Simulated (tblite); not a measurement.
C$_{5}$H$_{10}$OS$_{2}$Si: saddle-point search

The run: saddle-point search of C$_{5}$H$_{10}$OS$_{2}$Si. Method and program: GFN2-xTB saddle search (eigenvector following) and harmonic vibrations, gas phase (tblite 0.8.0).

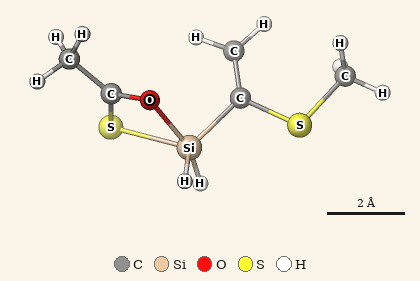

*The starting structure (ball-and-stick view, seen at a tilt).*

## Input file
```
{"job": {"xc": "GFN2-xTB", "basis": "xTB", "kind": "saddle"}, "charge": 0, "multiplicity": 1}
C     -0.949732     1.032329     0.320446
C     -1.046401    -0.201597    -0.160732
Si     0.187689    -1.604738     0.098163
O      1.629867    -0.467572    -0.507640
C      2.327839    -0.352751     0.533259
C      3.568204     0.464715     0.549600
S      1.755227    -1.191422     1.856060
S     -2.400427    -0.808977    -1.101556
C     -3.582347     0.578759    -1.100001
H     -0.089301     1.319599     0.902688
H     -1.689568     1.800291     0.170722
H     -0.559200    -2.490692     1.028710
H      0.646547    -2.526790    -0.936281
H      3.631459     1.041847     1.468984
H      3.588690     1.122080    -0.316907
H      4.434141    -0.196577     0.518102
H     -3.164885     1.419563    -1.646274
H     -4.471420     0.211847    -1.602388
H     -3.816380     0.850085    -0.074954
```

The first line tells a small driver script what to run in tblite; the rest is the geometry in Å.

Hardware: 1 CPU thread, shared host.

Run as:
```bash
OMP_NUM_THREADS=1 python <driver script> task.json out
```

## The program's output
```
step      E/eV     max force
  0    -764.01732   0.1353
  1    -764.01748   0.0639
  2    -764.01893   0.0805
  3    -764.01871   0.1758
  4    -764.01952   0.0469
  5    -764.01980   0.0771
  6    -764.02049   0.0619
  7    -764.02081   0.1674
  8    -764.02079   0.0336
  9    -764.02112   0.0499
 10    -764.02137   0.0688
 11    -764.02154   0.0280
 12    -764.02161   0.0297
 13    -764.02167   0.0024
lowest wavenumbers (cm-1): -158.5 30.0 35.0 39.5 51.7 85.8
```

## Trajectory as extended XYZ (Å, eV, eV/Å), 12 frames, from step=0 to step=13
```
19
Properties=species:S:1:pos:R:3:forces:R:3 step=0 energy=-764.01732
C    -0.9497    1.0323    0.3204   -0.0010   0.0020   0.0060
C    -1.0464   -0.2016   -0.1607   -0.0110   0.0020   0.0090
Si    0.1877   -1.6047    0.0982   -0.0290  -0.0400   0.1260
O     1.6299   -0.4676   -0.5076    0.0750   0.0590  -0.0230
C     2.3278   -0.3528    0.5333    0.0190   0.0080  -0.0120
C     3.5682    0.4647    0.5496    0.0190   0.0070   0.0090
S     1.7552   -1.1914    1.8561   -0.0710  -0.0180  -0.0810
S    -2.4004   -0.8090   -1.1016    0.0060  -0.0110   0.0140
C    -3.5823    0.5788   -1.1000    0.0120  -0.0160   0.0000
H    -0.0893    1.3196    0.9027    0.0040   0.0090  -0.0030
H    -1.6896    1.8003    0.1707    0.0000  -0.0040  -0.0080
H    -0.5592   -2.4907    1.0287   -0.0010   0.0010  -0.0200
H     0.6465   -2.5268   -0.9363   -0.0170   0.0100  -0.0070
H     3.6315    1.0418    1.4690   -0.0160   0.0060   0.0150
H     3.5887    1.1221   -0.3169    0.0220  -0.0030   0.0020
H     4.4341   -0.1966    0.5181    0.0030  -0.0130  -0.0200
H    -3.1649    1.4196   -1.6463   -0.0110  -0.0050   0.0050
H    -4.4714    0.2118   -1.6024    0.0100   0.0040   0.0000
H    -3.8164    0.8501   -0.0750   -0.0130   0.0010  -0.0130
19
Properties=species:S:1:pos:R:3:forces:R:3 step=1 energy=-764.01748
C    -0.9613    1.0599    0.2950    0.0050  -0.0100   0.0010
C    -1.0561   -0.1850   -0.1580   -0.0100   0.0110   0.0060
Si    0.1950   -1.5741    0.0865   -0.0220  -0.0280   0.0530
O     1.6331   -0.4518   -0.4795    0.0430   0.0300  -0.0090
C     2.3424   -0.3544    0.5596    0.0130   0.0050  -0.0050
C     3.5960    0.4431    0.5681    0.0410   0.0070   0.0170
S     1.7692   -1.1936    1.8769   -0.0310  -0.0090  -0.0340
S    -2.4222   -0.8292   -1.0567    0.0130   0.0150   0.0190
C    -3.6059    0.5568   -1.0963    0.0070  -0.0100   0.0050
H    -0.0896    1.3696    0.8496   -0.0160  -0.0030  -0.0140
H    -1.7142    1.8156    0.1470    0.0040  -0.0050  -0.0030
H    -0.5340   -2.4783    1.0117    0.0050   0.0040  -0.0140
H     0.6238   -2.4768   -0.9801   -0.0120   0.0170   0.0070
H     3.6993    0.9806    1.5095   -0.0120  -0.0250  -0.0410
H     3.6010    1.1349   -0.2728    0.0190  -0.0210   0.0290
H     4.4491   -0.2326    0.4770   -0.0420   0.0310  -0.0070
H    -3.1837    1.3862   -1.6562   -0.0070  -0.0080   0.0060
H    -4.4886    0.1781   -1.6011    0.0070   0.0020   0.0030
H    -3.8532    0.8510   -0.0804   -0.0040  -0.0030  -0.0180
19
Properties=species:S:1:pos:R:3:forces:R:3 step=2 energy=-764.01893
C    -0.9818    1.1000    0.2612    0.0100  -0.0240  -0.0020
C    -1.0674   -0.1555   -0.1639   -0.0160   0.0240   0.0030
Si    0.2019   -1.5287    0.0660   -0.0040  -0.0130  -0.0070
O     1.6430   -0.4082   -0.4561    0.0500   0.0030   0.0630
C     2.3669   -0.3550    0.5801   -0.0240   0.0020  -0.0470
C     3.6442    0.4061    0.5943   -0.0600  -0.0230  -0.0210
S     1.7859   -1.2098    1.8810    0.0020   0.0020  -0.0170
S    -2.4414   -0.8423   -1.0202    0.0320   0.0330   0.0260
C    -3.6461    0.5246   -1.0810   -0.0020  -0.0050  -0.0040
H    -0.1021    1.4360    0.7884   -0.0420  -0.0170  -0.0280
H    -1.7512    1.8397    0.1136    0.0150  -0.0100   0.0020
H    -0.5154   -2.4579    0.9737    0.0090   0.0090  -0.0100
H     0.6138   -2.4014   -1.0339   -0.0060   0.0220   0.0230
H     3.7474    0.9538    1.5262   -0.0030   0.0230   0.0590
H     3.6855    1.0852   -0.2529   -0.0030   0.0190  -0.0360
H     4.4759   -0.2936    0.5287    0.0320  -0.0380  -0.0080
H    -3.2383    1.3506   -1.6562   -0.0020  -0.0090   0.0030
H    -4.5234    0.1229   -1.5782    0.0130   0.0060   0.0100
H    -3.8974    0.8336   -0.0708   -0.0020  -0.0040  -0.0100
19
Properties=species:S:1:pos:R:3:forces:R:3 step=3 energy=-764.01871
C    -0.9928    1.1161    0.2482   -0.0060  -0.0160  -0.0080
C    -1.0697   -0.1421   -0.1690   -0.0060   0.0230   0.0050
Si    0.2016   -1.5105    0.0723    0.0080   0.0090   0.0150
O     1.6465   -0.3923   -0.4461    0.0310   0.0130   0.0380
C     2.3734   -0.3516    0.5878    0.0070   0.0080  -0.0040
C     3.6610    0.3917    0.6009    0.0760   0.0030   0.0470
S     1.7881   -1.2067    1.8864   -0.0040  -0.0010  -0.0140
S    -2.4353   -0.8409   -1.0251    0.0000   0.0010   0.0010
C    -3.6571    0.5104   -1.0832   -0.0030  -0.0030  -0.0130
H    -0.1184    1.4593    0.7764    0.0030   0.0010  -0.0020
H    -1.7648    1.8510    0.0922    0.0030  -0.0070   0.0000
H    -0.5200   -2.4369    0.9777   -0.0040  -0.0020   0.0040
H     0.6188   -2.3837   -1.0220    0.0030  -0.0090  -0.0100
H     3.8096    0.8854    1.5643   -0.0300  -0.0830  -0.1520
H     3.6806    1.1175   -0.2122    0.0210  -0.0510   0.0650
H     4.4808   -0.3214    0.4609   -0.1100   0.1120   0.0130
H    -3.2634    1.3401   -1.6627   -0.0020  -0.0070   0.0010
H    -4.5322    0.0961   -1.5741    0.0160   0.0070   0.0080
H    -3.9067    0.8186   -0.0728   -0.0030   0.0020   0.0060
19
Properties=species:S:1:pos:R:3:forces:R:3 step=4 energy=-764.01952
C    -0.9896    1.1132    0.2501    0.0000  -0.0030  -0.0020
C    -1.0690   -0.1443   -0.1679    0.0000   0.0040   0.0010
Si    0.2033   -1.5135    0.0655    0.0000   0.0010  -0.0010
O     1.6448   -0.3941   -0.4467    0.0120   0.0020   0.0270
C     2.3740   -0.3568    0.5858   -0.0190  -0.0070  -0.0200
C     3.6558    0.3943    0.6002   -0.0270  -0.0020  -0.0150
S     1.7948   -1.2209    1.8808    0.0020   0.0010  -0.0090
S    -2.4382   -0.8409   -1.0197    0.0010  -0.0010   0.0020
C    -3.6552    0.5143   -1.0784    0.0000   0.0010  -0.0030
H    -0.1126    1.4555    0.7748   -0.0010   0.0000  -0.0030
H    -1.7618    1.8485    0.0981    0.0010  -0.0020   0.0000
H    -0.5160   -2.4433    0.9693    0.0000   0.0000   0.0010
H     0.6163   -2.3824   -1.0350    0.0000   0.0000   0.0010
H     3.7690    0.9279    1.5396    0.0060   0.0220   0.0410
H     3.6966    1.0841   -0.2390   -0.0050   0.0140  -0.0190
H     4.4818   -0.3109    0.5185    0.0280  -0.0300  -0.0040
H    -3.2580    1.3425   -1.6576    0.0000  -0.0020   0.0000
H    -4.5309    0.1035   -1.5701    0.0030   0.0010   0.0010
H    -3.9052    0.8233   -0.0682    0.0000   0.0010   0.0010
19
Properties=species:S:1:pos:R:3:forces:R:3 step=5 energy=-764.01980
C    -0.9953    1.1244    0.2366    0.0160  -0.0220   0.0000
C    -1.0752   -0.1394   -0.1635   -0.0050   0.0150   0.0030
Si    0.2039   -1.5027    0.0688   -0.0050   0.0020  -0.0060
O     1.6381   -0.3697   -0.4339    0.0310  -0.0090   0.0700
C     2.3791   -0.3578    0.5916   -0.0340  -0.0110  -0.0220
C     3.6644    0.3871    0.6075    0.0210   0.0180   0.0090
S     1.8124   -1.2478    1.8749    0.0030   0.0130  -0.0380
S    -2.4512   -0.8529   -0.9932    0.0200   0.0400   0.0200
C    -3.6625    0.5069   -1.0785    0.0030   0.0050   0.0170
H    -0.1125    1.4784    0.7460   -0.0370  -0.0200  -0.0210
H    -1.7727    1.8541    0.0835    0.0060  -0.0010   0.0010
H    -0.5154   -2.4378    0.9677    0.0020   0.0040  -0.0020
H     0.6226   -2.3639   -1.0357    0.0000   0.0010   0.0070
H     3.7998    0.8884    1.5648   -0.0040  -0.0220  -0.0420
H     3.6914    1.1053   -0.2101    0.0060  -0.0160   0.0250
H     4.4855   -0.3215    0.4844   -0.0220   0.0260   0.0020
H    -3.2598    1.3234   -1.6708    0.0000  -0.0100   0.0090
H    -4.5375    0.0912   -1.5666   -0.0080  -0.0010   0.0010
H    -3.9151    0.8345   -0.0737    0.0070  -0.0090  -0.0300
19
Properties=species:S:1:pos:R:3:forces:R:3 step=7 energy=-764.02081
C    -1.0247    1.1570    0.2140   -0.0010  -0.0070  -0.0030
C    -1.0871   -0.1129   -0.1681   -0.0010   0.0080   0.0000
Si    0.2025   -1.4633    0.0881    0.0040   0.0070  -0.0150
O     1.6180   -0.2989   -0.3877    0.0650  -0.0360   0.1500
C     2.4053   -0.3717    0.6025   -0.0740  -0.0250  -0.0340
C     3.6976    0.3613    0.6158    0.0100   0.0100   0.0010
S     1.8862   -1.3520    1.8403    0.0130   0.0550  -0.0920
S    -2.4516   -0.8529   -0.9909   -0.0010   0.0060   0.0010
C    -3.6854    0.4854   -1.0870   -0.0010  -0.0010  -0.0030
H    -0.1489    1.5278    0.7205   -0.0030  -0.0020  -0.0030
H    -1.8096    1.8755    0.0465    0.0030  -0.0030   0.0000
H    -0.5366   -2.3829    0.9874    0.0110   0.0050   0.0050
H     0.6464   -2.3308   -0.9997   -0.0060   0.0010  -0.0010
H     3.8710    0.8043    1.5953   -0.0050  -0.0170  -0.0360
H     3.7024    1.1270   -0.1580    0.0040  -0.0210   0.0240
H     4.5076   -0.3443    0.4227   -0.0220   0.0230   0.0040
H    -3.2988    1.3009   -1.6909   -0.0010  -0.0040   0.0020
H    -4.5566    0.0497   -1.5650    0.0040   0.0020   0.0020
H    -3.9378    0.8208   -0.0858    0.0000   0.0000  -0.0010
19
Properties=species:S:1:pos:R:3:forces:R:3 step=8 energy=-764.02079
C    -1.0109    1.1405    0.2255    0.0010  -0.0030  -0.0010
C    -1.0822   -0.1268   -0.1634   -0.0010   0.0030   0.0000
Si    0.2021   -1.4832    0.0839    0.0000   0.0010  -0.0030
O     1.6239   -0.3322   -0.4057    0.0120  -0.0050   0.0310
C     2.3927   -0.3664    0.5983   -0.0140  -0.0060  -0.0070
C     3.6799    0.3756    0.6102    0.0120   0.0060   0.0010
S     1.8570   -1.3090    1.8562    0.0040   0.0090  -0.0200
S    -2.4519   -0.8535   -0.9894    0.0010   0.0050   0.0020
C    -3.6722    0.4968   -1.0868    0.0000   0.0000   0.0010
H    -0.1322    1.5026    0.7335   -0.0040  -0.0020  -0.0030
H    -1.7912    1.8650    0.0634    0.0010   0.0000   0.0000
H    -0.5281   -2.4071    0.9856    0.0020   0.0020   0.0010
H     0.6348   -2.3506   -1.0091   -0.0010   0.0010   0.0010
H     3.8466    0.8282    1.5857   -0.0010  -0.0100  -0.0210
H     3.6833    1.1334   -0.1710    0.0020  -0.0130   0.0160
H     4.4948   -0.3262    0.4254   -0.0150   0.0160   0.0030
H    -3.2746    1.3103   -1.6861    0.0000  -0.0020   0.0010
H    -4.5451    0.0712   -1.5706    0.0000   0.0000   0.0000
H    -3.9265    0.8315   -0.0857    0.0010  -0.0010  -0.0030
19
Properties=species:S:1:pos:R:3:forces:R:3 step=9 energy=-764.02112
C    -1.0210    1.1496    0.2221    0.0000  -0.0020  -0.0010
C    -1.0870   -0.1199   -0.1605    0.0000   0.0030   0.0000
Si    0.2008   -1.4721    0.0936    0.0010   0.0020  -0.0050
O     1.6168   -0.3091   -0.3916    0.0190  -0.0100   0.0450
C     2.4001   -0.3692    0.6001   -0.0210  -0.0080  -0.0090
C     3.6898    0.3682    0.6109    0.0150   0.0070   0.0020
S     1.8791   -1.3395    1.8434    0.0050   0.0160  -0.0280
S    -2.4531   -0.8556   -0.9841    0.0000   0.0020   0.0010
C    -3.6772    0.4905   -1.0924    0.0000  -0.0010   0.0000
H    -0.1442    1.5175    0.7289   -0.0020   0.0000  -0.0010
H    -1.8038    1.8703    0.0553    0.0010  -0.0010  -0.0010
H    -0.5340   -2.3921    0.9958    0.0030   0.0020   0.0020
H     0.6403   -2.3399   -0.9957   -0.0020   0.0010   0.0000
H     3.8736    0.7949    1.5952   -0.0020  -0.0130  -0.0270
H     3.6835    1.1460   -0.1506    0.0040  -0.0170   0.0190
H     4.4993   -0.3312    0.3949   -0.0190   0.0200   0.0040
H    -3.2803    1.3018   -1.6950    0.0000  -0.0010   0.0000
H    -4.5475    0.0597   -1.5763    0.0000   0.0000   0.0010
H    -3.9354    0.8300   -0.0940    0.0000  -0.0010  -0.0020
19
Properties=species:S:1:pos:R:3:forces:R:3 step=10 energy=-764.02137
C    -1.0333    1.1624    0.2162    0.0000  -0.0030  -0.0020
C    -1.0918   -0.1095   -0.1591   -0.0010   0.0050   0.0010
Si    0.1999   -1.4569    0.1020    0.0010   0.0020  -0.0070
O     1.6129   -0.2802   -0.3774    0.0290  -0.0130   0.0610
C     2.4094   -0.3710    0.6011   -0.0300  -0.0070  -0.0160
C     3.7047    0.3568    0.6140   -0.0040   0.0030   0.0020
S     1.8986   -1.3700    1.8264    0.0040   0.0210  -0.0330
S    -2.4535   -0.8571   -0.9797    0.0000   0.0030   0.0010
C    -3.6858    0.4808   -1.0955   -0.0010  -0.0010  -0.0010
H    -0.1589    1.5382    0.7214   -0.0020  -0.0010  -0.0020
H    -1.8199    1.8778    0.0440    0.0020  -0.0020   0.0000
H    -0.5407   -2.3753    1.0015    0.0040   0.0020   0.0020
H     0.6473   -2.3217   -0.9859   -0.0030   0.0000  -0.0010
H     3.9003    0.7641    1.6035   -0.0030  -0.0060  -0.0080
H     3.6977    1.1482   -0.1324    0.0010  -0.0020   0.0030
H     4.5065   -0.3440    0.3788   -0.0010   0.0020  -0.0010
H    -3.2938    1.2913   -1.7024    0.0000  -0.0010   0.0000
H    -4.5533    0.0419   -1.5773    0.0020   0.0010   0.0010
H    -3.9463    0.8241   -0.0990    0.0000   0.0000  -0.0010
19
Properties=species:S:1:pos:R:3:forces:R:3 step=11 energy=-764.02154
C    -1.0316    1.1661    0.2064    0.0000  -0.0020  -0.0010
C    -1.0920   -0.1083   -0.1598    0.0000   0.0030   0.0010
Si    0.1991   -1.4553    0.1053    0.0000   0.0000  -0.0010
O     1.6137   -0.2751   -0.3739    0.0060  -0.0030   0.0130
C     2.4091   -0.3692    0.6036   -0.0050  -0.0010  -0.0030
C     3.7061    0.3553    0.6186    0.0150   0.0060   0.0020
S     1.8959   -1.3705    1.8256    0.0010   0.0050  -0.0070
S    -2.4559   -0.8602   -0.9729    0.0000   0.0010   0.0010
C    -3.6878    0.4774   -1.0941    0.0000   0.0000   0.0000
H    -0.1561    1.5447    0.7071   -0.0010  -0.0010  -0.0010
H    -1.8179    1.8809    0.0305    0.0010  -0.0010   0.0000
H    -0.5433   -2.3740    1.0030    0.0010   0.0000   0.0010
H     0.6490   -2.3186   -0.9827   -0.0010   0.0000   0.0000
H     3.9208    0.7281    1.6182   -0.0030  -0.0100  -0.0260
H     3.6887    1.1714   -0.1015    0.0030  -0.0160   0.0160
H     4.5015   -0.3395    0.3435   -0.0170   0.0190   0.0050
H    -3.2975    1.2833   -1.7083    0.0000  -0.0010   0.0010
H    -4.5572    0.0354   -1.5696    0.0010   0.0010   0.0010
H    -3.9446    0.8281   -0.0992    0.0000   0.0000  -0.0010
19
Properties=species:S:1:pos:R:3:forces:R:3 step=13 energy=-764.02167
C    -1.0304    1.1725    0.1917    0.0000  -0.0020   0.0000
C    -1.0921   -0.1050   -0.1635    0.0000   0.0020   0.0000
Si    0.1989   -1.4510    0.1069    0.0000   0.0000   0.0000
O     1.6152   -0.2666   -0.3690    0.0010   0.0000   0.0010
C     2.4106   -0.3683    0.6072   -0.0010   0.0000   0.0000
C     3.7100    0.3517    0.6260    0.0000   0.0020   0.0000
S     1.8950   -1.3756    1.8235    0.0000   0.0010  -0.0010
S    -2.4585   -0.8631   -0.9666    0.0010   0.0000   0.0000
C    -3.6928    0.4722   -1.0901   -0.0010   0.0010  -0.0010
H    -0.1534    1.5552    0.6867   -0.0010  -0.0010   0.0000
H    -1.8170    1.8859    0.0116    0.0000   0.0000   0.0000
H    -0.5471   -2.3699    1.0014    0.0000   0.0000   0.0000
H     0.6530   -2.3125   -0.9806    0.0000   0.0000   0.0000
H     3.9421    0.6897    1.6330    0.0000  -0.0010  -0.0020
H     3.6847    1.1907   -0.0661    0.0000  -0.0010   0.0020
H     4.4975   -0.3353    0.3137    0.0000   0.0010  -0.0010
H    -3.3079    1.2735   -1.7136    0.0000  -0.0010   0.0010
H    -4.5649    0.0253   -1.5558    0.0020   0.0010   0.0010
H    -3.9429    0.8306   -0.0963    0.0000   0.0000  -0.0010
```

## Key numbers

```csv
quantity,value
outcome,converged
total energy,−764.0217 eV
point group,C1
wall time,8.4 s
peak memory,0.2 GiB
```

Hardware used: one thread of Arm Neoverse V2. The machine was shared with other jobs.
